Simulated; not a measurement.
Si

The calculation's input:

```
crystal:
  lattice:
    - [3.8635325314, 0.0, 0.0]
    - [-1.9317662657, 3.3459173205, 0.0]
    - [0.0, 0.0, 25.3024504907]
  atoms:
    - { symbol: Si, position: [0.3333333333, 0.6666666667, 0.202852952] }
    - { symbol: Si, position: [0.6666666667, 0.3333333333, 0.702852952] }
    - { symbol: Si, position: [0.3333333333, 0.6666666667, 0.5780204367] }
    - { symbol: Si, position: [0.6666666667, 0.3333333333, 0.0780204367] }
    - { symbol: Si, position: [0.0, 0.0, 0.9532122846] }
    - { symbol: Si, position: [0.0, 0.0, 0.4532122846] }
    - { symbol: Si, position: [0.3333333333, 0.6666666667, 0.8284828332] }
    - { symbol: Si, position: [0.6666666667, 0.3333333333, 0.3284828332] }
    - { symbol: Si, position: [0.3333333333, 0.6666666667, 0.9219795633] }
    - { symbol: Si, position: [0.6666666667, 0.3333333333, 0.4219795633] }
    - { symbol: Si, position: [0.0, 0.0, 0.0467877154] }
    - { symbol: Si, position: [0.0, 0.0, 0.5467877154] }
    - { symbol: Si, position: [0.3333333333, 0.6666666667, 0.297147048] }
    - { symbol: Si, position: [0.6666666667, 0.3333333333, 0.797147048] }
    - { symbol: Si, position: [0.3333333333, 0.6666666667, 0.6715171668] }
    - { symbol: Si, position: [0.6666666667, 0.3333333333, 0.1715171668] }
basis:
  ecutwfc: 420
kpoints:
  mp_grid: { grid: [12, 12, 1] }
  band_path:
    path:
      - [[0.0, 0.0, 0.0], [0.5, 0.0, 0.0], [0.33333333, 0.33333333, 0.0], [0.0, 0.0, 0.0], [0.0, 0.0, 0.5], [0.5, 0.0, 0.5], [0.33333333, 0.33333333, 0.5], [0.0, 0.0, 0.5]]
      - [[0.5, 0.0, 0.5], [0.5, 0.0, 0.0]]
      - [[0.33333333, 0.33333333, 0.5], [0.33333333, 0.33333333, 0.0]]
    npoints: 10
hamiltonian:
  xc: pbe
scf:
  occupations: { method: gaussian, width: 0.02 }
  n_extra_bands: 40
output:
  forces: true
  stress: true
  eigenvalues: true
  populations: true
  dos: { projected: true, de: 0.02, nscf_kmesh: { grid: [18, 18, 2] } }
  bader: false
  write_density: true
  write_potential: true
  elf: true
  volumetric_format: npy
```

Run with:

```sh
dft run input.yaml --threads 1 --pin off --max-ram 2560MiB --backend cpu --events-out ev --progress --plain --runs-dir out
```

Below, planes, directions and counts refer to the conventional cell (a = 3.86 Å, b = 3.86 Å, c = 25.30 Å, α = 90.00°, β = 90.00°, γ = 120.00°).

Space group P6₃/mmc; a structure generated by program, which may or may not match a known phase.

Level of theory: DFT PBE, scalar-relativistic, plane waves, PAW.

Core electrons are frozen (PAW), and the valence fields are smoothed inside the atomic spheres.

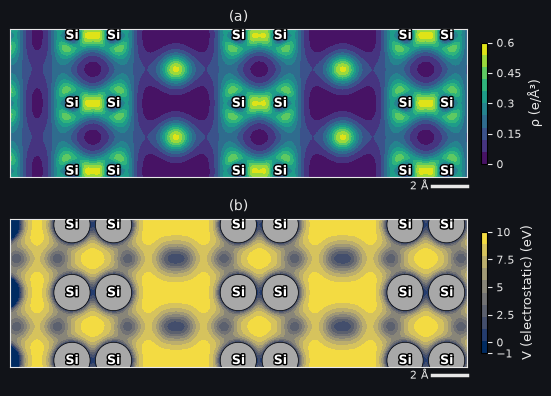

Figure 1. (a) valence pseudo-density; (b) electrostatic potential (local pseudopotential plus Hartree) felt by an electron on the (11̄0) plane of the conventional cell. Grey discs cover the atomic cores in the potential map.

> What does the map show?

The plane passes through Si nuclei. Si–Si (2.37 Å): ρ is about 0.56 e/Å³ halfway. Between the atoms the lowest density in this plane is 0.02 e/Å³. Outside the cores the potential energy rises away from the atoms and is highest about 2.3 Å from the nearest atoms; its zero is arbitrary.

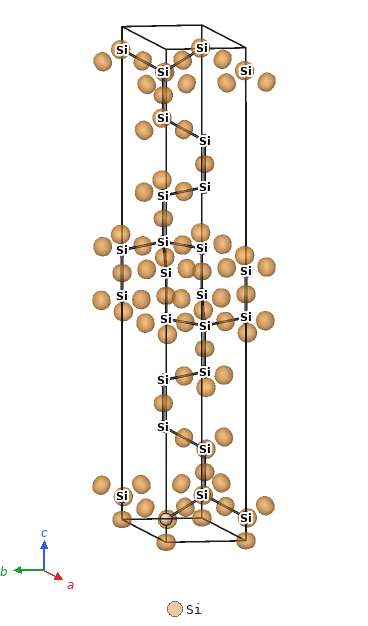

Figure 2. Isosurface of the electron localisation function at 0.9 (orange), seen at an oblique angle. Core shells and regions of very low density are left out. Sticks mark near contacts.

> What do the ELF domains correspond to?

The surface consists of 32 regions between bonded Si–Si atoms (shared pairs), counted in one cell of 16 atoms. Any copies at cell faces, edges or corners count once.


Si–Si (2.37 Å): the ELF peaks at about 0.95 between the atoms, as expected for a covalent bond.

> Metal or insulator at this level of theory?

It is gapped, with a Kohn–Sham gap of 0.64 eV on the k-point mesh, an upper bound to the gap of this method.

Timing: the PBE single point behind this (16 atoms in its input) needed 2.7 min of wall time on one thread of Arm Neoverse V2, with a peak memory of 1.3 GiB. The host was shared with other jobs. The program was a development build.
